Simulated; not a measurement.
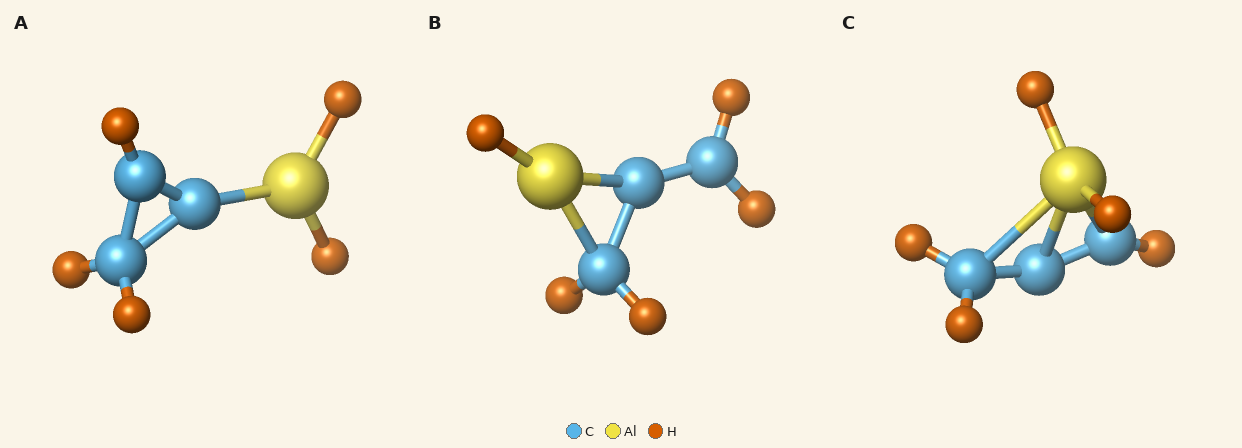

3 stationary structures of one formula. Geometries: PBE0-D4/def2-TZVP. Electronic energies: B3LYP-D4/def2-TZVPP, without zero-point energy. No frequency run is at hand to confirm each as a minimum. Each is one conformer, not always the lowest.

> Which is lowest in energy, and by how much?

C is lowest; B lies 76.2 kJ/mol above it, A lies 89.2 kJ/mol above it.

Time and hardware: 3 timed runs behind this (B3LYP-D4/def2-TZVPP; inputs of 9 atoms) took 2.3 to 2.5 s of wall time each, on 2 threads of Arm Neoverse V2. The hosts were shared, so the times are rough. The program was a development build.
